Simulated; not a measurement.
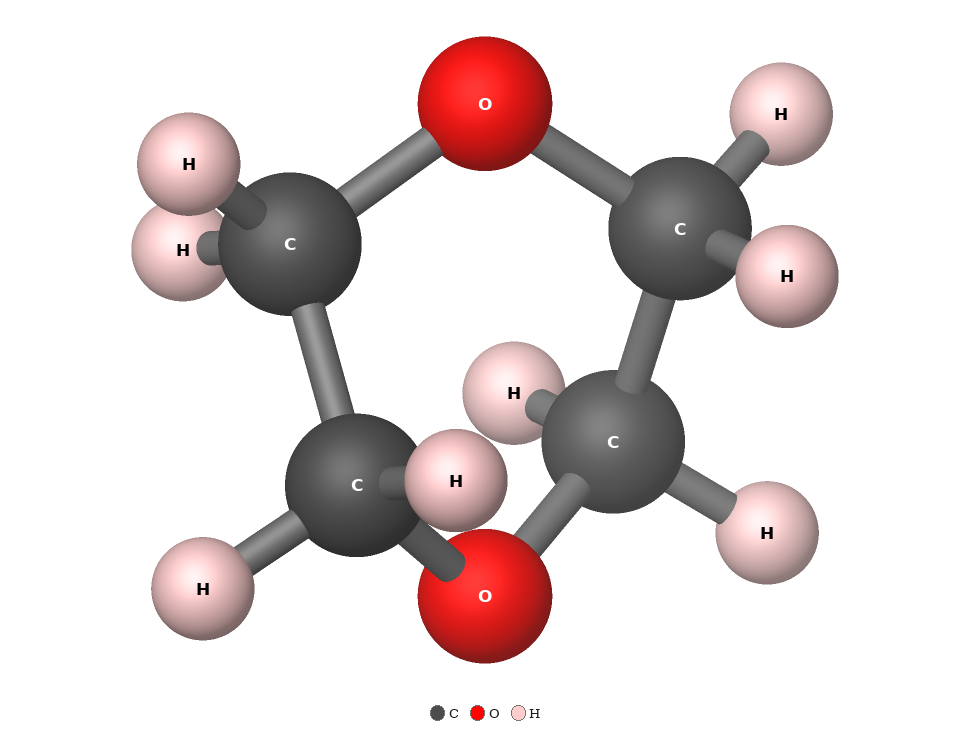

The picture shows the input geometry.

The calculation was set up as follows.

```yaml
crystal:
  periodic: [false, false, false]
  atoms:
    - {symbol: C, position_ang: [-0.756084, 0.427606, 1.044716]}
    - {symbol: C, position_ang: [0.744420, 0.274273, 1.102028]}
    - {symbol: O, position_ang: [1.197861, -0.769242, 0.260318]}
    - {symbol: C, position_ang: [0.360263, -0.986522, -0.859601]}
    - {symbol: C, position_ang: [-0.352357, 0.276275, -1.278918]}
    - {symbol: O, position_ang: [-1.199871, 0.764858, -0.256187]}
    - {symbol: H, position_ang: [-1.234511, -0.503957, 1.378265]}
    - {symbol: H, position_ang: [-1.077663, 1.227828, 1.716556]}
    - {symbol: H, position_ang: [1.222625, 1.222872, 0.820177]}
    - {symbol: H, position_ang: [1.058369, 0.031235, 2.120605]}
    - {symbol: H, position_ang: [0.992733, -1.348960, -1.674313]}
    - {symbol: H, position_ang: [-0.378276, -1.768575, -0.633943]}
    - {symbol: H, position_ang: [0.386409, 1.041350, -1.556145]}
    - {symbol: H, position_ang: [-0.977019, 0.081759, -2.154756]}
basis:
  gaussian: {orbitals: def2-SVP}
hamiltonian: {xc: {name: revPBE}}
md: {timestep: 2 fs, n_steps: 50, ensemble: nvt_nose_hoover, temperature: 700, initial_velocities: maxwell_boltzmann, seed: 968}
```

Command:

```sh
dft run in.yaml --threads 2 --pin off --events-out ev --progress --plain --max-ram 22528MiB --backend cpu
```

Result (its end):

```
mean field -8361.87910610 eV, -307.2933892641 hartree, gradient 2.1e-5 eV, S^2 0.000000; 1 other end points of the search recorded, 0 dependent functions left out
the calculation of the forces begins
reference -8361.87914659 eV, -307.2933907521 hartree; 24, 24 occupied and 100, 100 virtual orbitals, 1382 factors
md step    50: t =   100.00 fs  T =   452.3 K  F+E_penalty+E_count = -8361.87910610 eV  E_kin = 0.701564 eV  conserved = -8361.45424483 eV  (30 SCF iters)
Total energy: -8361.87914659 eV, -307.2933907521 hartree
Atom 0 at    -0.735937     0.601821     1.134835 Å, force    -0.963974    -1.377342     0.004443 eV/Å
Atom 1 at     0.752460     0.274137     1.135425 Å, force     1.318281    -0.853330    -1.116858 eV/Å
Atom 2 at     1.159944    -0.937474     0.345434 Å, force    -1.633916     1.393514    -0.437343 eV/Å
Atom 3 at     0.497260    -0.987678    -1.005170 Å, force     2.685139     4.880522     0.790310 eV/Å
Atom 4 at    -0.384119     0.352513    -1.354967 Å, force    -0.652448    -1.691665     0.831141 eV/Å
Atom 5 at    -1.305135     0.685563    -0.232933 Å, force     1.276981    -0.062550    -0.245097 eV/Å
Atom 6 at    -1.331349    -0.224800     1.696854 Å, force     0.639162     0.831188    -0.679438 eV/Å
Atom 7 at    -0.923764     1.547588     1.727883 Å, force     0.107236    -0.246377    -0.603004 eV/Å
Atom 8 at     1.288086     1.167870     0.715288 Å, force     0.023441    -0.157044     0.062656 eV/Å
Atom 9 at     1.228166     0.056594     2.123334 Å, force    -0.573204     0.242775    -0.028424 eV/Å
Atom 10 at     1.338825    -1.000147    -1.761070 Å, force    -0.480250    -0.309278     0.239968 eV/Å
Atom 11 at    -0.046804    -1.865115    -1.013197 Å, force    -1.890486    -2.326987    -0.288917 eV/Å
Atom 12 at     0.133697     1.263544    -1.796855 Å, force     0.273440    -0.619501     0.834913 eV/Å
Atom 13 at    -1.011440    -0.002166    -2.226885 Å, force    -0.129402     0.296077     0.635651 eV/Å
Dipole moment:     0.069806     0.122202    -0.073536 e Å
```

The calculation finished and met its thresholds.

The run behind this (14 atoms in its input) took 86 s (wall time) on 2 threads of AMD EPYC 7R13. The host was shared, and the program was a development build.
